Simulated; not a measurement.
**triplet SeF2: levels of theory compared**

We compute a comparison of 6 runs (UBHLYP/STO-3G, UBLYP/STO-3G, UCAM-B3LYP/STO-3G, UMP2/STO-3G, UBCCD(T)/STO-3G, UCCSD(T)/STO-3G) of triplet SeF2. 

The calculation is run with an electronic-structure code.

### 1 The molecule

The species is SeF2 (3 atoms), meant as a triplet with charge 0. SMILES of the parent species: `F[Se]F`. The shape comes from GFN2-xTB, which is rough for such elements, and wasn't checked as a minimum. That shape belongs to the parent species and isn't relaxed for this state.

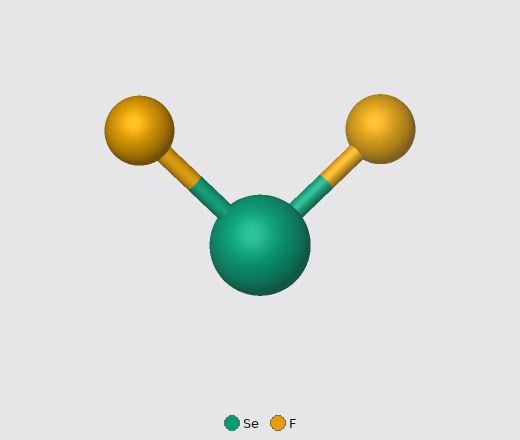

The structure, seen from a chosen angle (selenium teal, fluorine amber).

### 2 A single-point energy at UBHLYP/STO-3G (run 1)

run.yaml

```yaml
crystal:
  periodic: [false, false, false]
  atoms:
    - {symbol: Se, position_ang: [0.004560, -0.007890, -0.809500]}
    - {symbol: F, position_ang: [1.316670, -0.018700, 0.413670]}
    - {symbol: F, position_ang: [-1.321230, 0.026590, 0.395840]}
basis:
  gaussian:
    orbitals: STO-3G
magnetization:
  spin_polarized: true
  initial_magnetization: 2
hamiltonian:
  xc: {name: BHLYP}
accuracy: high
```

Run with:

```console
$ dft run run.yaml --threads 1 --pin off --max-ram 2610MiB --events-out events.jsonl --progress --plain --runs-dir runs
```

What it wrote:

```text
Warning: RAYON_NUM_THREADS=1 ignored (pool sized by the plan → 1); use --threads N
Functional definition: BHLYP
  name "BHLYP"
  parameter a = 0.5
  exchange = (1 - a)*b88_x + a*exact_x
  correlation = lyp_c
419 factors; integrals over basis functions are off by at most 4.7e-8 eV
mean field evaluation 1: about -69972.7572 eV, gradient 9.7e0 eV
mean field evaluation 2: about -69973.1475 eV, gradient 8.1e0 eV
mean field evaluation 4: about -69973.8001 eV, gradient 5.6e-1 eV
mean field evaluation 8: about -69973.9159 eV, gradient 3.7e-2 eV
mean field evaluation 16: about -69973.9724 eV, gradient 8.4e-2 eV
mean field evaluation 32: about -69973.9621 eV, gradient 3.7e-4 eV
mean field -69973.97254974 eV, -2571.4960611409 hartree, gradient 7.2e-8 eV, S^2 2.015475; 2 other end points of the search recorded, 0 dependent functions left out
reference -69973.97256258 eV, -2571.4960616128 hartree; 27, 25 occupied and 1, 3 virtual orbitals, 419 factors
Total energy: -69973.97256258 eV, -2571.4960616128 hartree
```

Run time: 4.8 s. Hardware: 1 thread of Arm Neoverse V1, shared host; peak memory 0.14 GiB.

### 3 The energy at UBLYP/STO-3G (run 2)

Edit run.yaml of step 2 so:

```diff
@@ -13,3 +13,3 @@
 hamiltonian:
-  xc: {name: BHLYP}
+  xc: {name: BLYP}
 accuracy: high
```

Run with:

```console
$ dft run run.yaml --threads 1 --pin off --max-ram 2610MiB --events-out events.jsonl --progress --plain --runs-dir runs
```

What it wrote:

```text
Warning: RAYON_NUM_THREADS=1 ignored (pool sized by the plan → 1); use --threads N
Functional definition: BLYP
  name "BLYP"
  parameter beta = 0.0042
  parameter a = 0.04918
  parameter b = 0.132
  parameter c = 0.2533
  parameter d = 0.349
  exchange = b88_x(beta = beta)
  correlation = lyp_c(a = a, b = b, c = c, d = d)
419 factors; integrals over basis functions are off by at most 4.7e-8 eV
mean field evaluation 1: about -69968.5371 eV, gradient 4.5e0 eV
mean field evaluation 2: about -69968.3890 eV, gradient 6.5e0 eV
mean field evaluation 4: about -69968.3681 eV, gradient 6.9e0 eV
mean field evaluation 8: about -69968.7465 eV, gradient 7.6e-4 eV
mean field evaluation 16: about -69967.8410 eV, gradient 7.2e-2 eV
mean field evaluation 32: about -69968.7465 eV, gradient 1.6e-7 eV
mean field -69968.74653378 eV, -2571.3040085965 hartree, gradient 5.8e-8 eV, S^2 2.002671; 3 other end points of the search recorded, 0 dependent functions left out
reference -69968.74655936 eV, -2571.3040095367 hartree; 27, 25 occupied and 1, 3 virtual orbitals, 419 factors
Total energy: -69968.74655936 eV, -2571.3040095367 hartree
```

Wall time 4.5 s (1 thread of Arm Neoverse V1, shared host); peak memory 0.12 GiB.

### 4 A single-point energy at UCAM-B3LYP/STO-3G (run 3)

input.yaml

```yaml
crystal:
  periodic: [false, false, false]
  atoms:
    - symbol: Se
      position_ang: [0.004560, -0.007890, -0.809500]
    - symbol: F
      position_ang: [1.316670, -0.018700, 0.413670]
    - symbol: F
      position_ang: [-1.321230, 0.026590, 0.395840]
basis:
  gaussian: {orbitals: STO-3G}
magnetization: {spin_polarized: true, initial_magnetization: 2}
accuracy: high
hamiltonian: {xc: {name: CAM-B3LYP}}
```

Run with:

```console
$ dft run input.yaml --threads 1 --pin off --max-ram 2610MiB --events-out events.jsonl --progress --plain --runs-dir runs
```

What it wrote, shortened:

```text
Warning: RAYON_NUM_THREADS=1 ignored (pool sized by the plan → 1); use --threads N
Functional definition: CAM-B3LYP
  name "CAM-B3LYP"
[...]
419 factors; integrals over basis functions are off by at most 4.7e-8 eV
133 factors; integrals over basis functions are off by at most 1.2e-9 eV
[...]
mean field -69972.48539171 eV, -2571.4414090911 hartree, gradient 3.5e-9 eV, S^2 2.016748; 2 other end points of the search recorded, 0 dependent functions left out
reference -69972.48540080 eV, -2571.4414094254 hartree; 27, 25 occupied and 1, 3 virtual orbitals, 419 factors
Total energy: -69972.48540080 eV, -2571.4414094254 hartree
```

Run time: 7.8 s. Hardware: 1 thread of Arm Neoverse V1, shared host; peak memory 0.15 GiB.

Runs 4 to 5 aren't shown in full; the table further down has their settings and results.

### 5 The energy at UCCSD(T)/STO-3G (run 6)

Edit run.yaml of step 3 so:

```diff
@@ -12,4 +12,7 @@
   initial_magnetization: 2
-hamiltonian:
-  xc: {name: BLYP}
+correlation:
+  method: ccsd_t
+  frozen_orbitals: {F: 1, Se: 9}
 accuracy: high
+scf:
+  omitted_lower_state_checks: [cluster_reference, increment]
```

Run with:

```console
$ dft run run.yaml --threads 1 --pin off --max-ram 2610MiB --events-out events.jsonl --progress --plain --runs-dir runs
```

What it wrote:

```text
Warning: RAYON_NUM_THREADS=1 ignored (pool sized by the plan → 1); use --threads N
[... 15 lines left out ...]
11 core orbitals not correlated: weight in the atoms' cores, before any rotation towards them, 1.000 or more for the frozen orbitals, at most 0.000 for the correlated occupied ones
[... 37 lines left out ...]
Total energy: -69919.38771699 eV, -2569.4901055362 hartree
Checks for a lower state left out: cluster_reference, increment
```

Wall time 1.6 s (1 thread of Arm Neoverse V1, shared host).

### 6 All runs side by side

```csv
run,level,frozen core orbitals,energy (Eh),⟨S²⟩,wall time
1,UBHLYP/STO-3G,–,-2571.496062,2.015,4.8 s
2,UBLYP/STO-3G,–,-2571.304010,2.003,4.5 s
3,UCAM-B3LYP/STO-3G,–,-2571.441409,2.017,7.8 s
4,UMP2/STO-3G,11,-2569.444481,2.067,1.2 s
5,UBCCD(T)/STO-3G,11,-2569.489053,2.067,2 s
6,UCCSD(T)/STO-3G,11,-2569.490106,2.067,1.6 s
```

### 7 Summary of results

```
                                           quantity           value
                                run 6: total energy  -2569.49011 Eh
run 6: correlation energy (11 core orbitals frozen)       -88.8 mEh
                              run 6: (T) correction       -5.66 mEh
           run 6: ⟨S²⟩ of the reference determinant           2.067
                               run 6: T1 diagnostic           0.055
```

**Reading.** Totals of different functionals can't be ranked against each other. In run 6 the T1 diagnostic is large, so a single reference may not serve. In runs 1, 2, 3, 4, 5, 6 the basis is minimal, so dipoles, gaps and forces are rough. All runs together took 22 s, the longest 7.8 s.
